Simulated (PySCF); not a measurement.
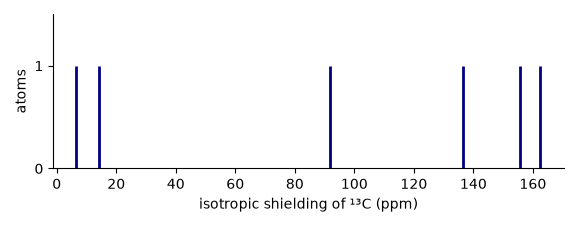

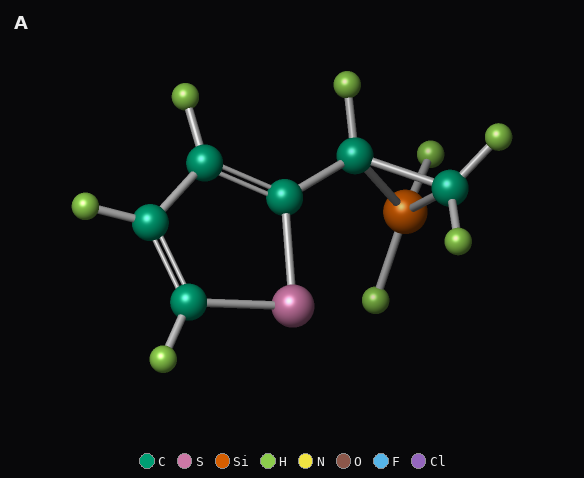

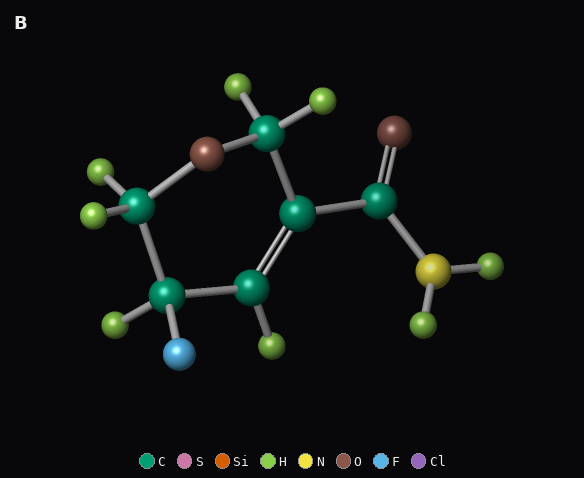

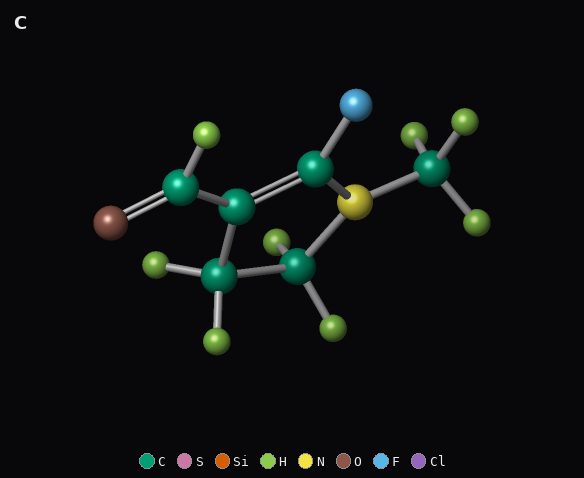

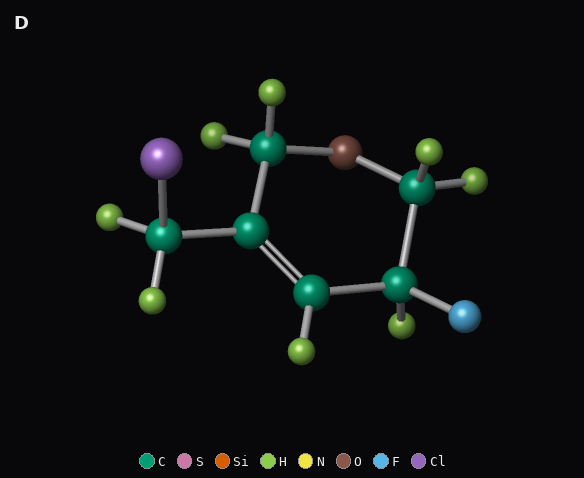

The sticks are computed shieldings of one of the molecules, for one fixed geometry (GFN2-xTB) with near-equal lines merged to their mean. Low shielding means a high chemical shift. Method: GIAO PBE0/pcSseg-1 NMR shielding, non-relativistic, gas phase (PySCF 2.14.0).

Match the spectrum to a structure.

Answer. C, `CN1CCC(C=O)=C1F`. Its 6 C atoms give lines at 6.6, 14.0, 91.8, 136.7, 155.6, 162.5 ppm.

The geometry is semi-empirical. Around Si such bond lengths and angles can be off by a tenth of an ångström or more and by several degrees, and values that hang on the shape move with them.

Time and hardware: 4 timed runs behind this (PBE0/pcSseg-1 NMR shielding; inputs of 16 to 18 atoms) took 27 to 42 s of wall time each, on one thread of Arm Neoverse V2. The hosts were shared with other jobs.
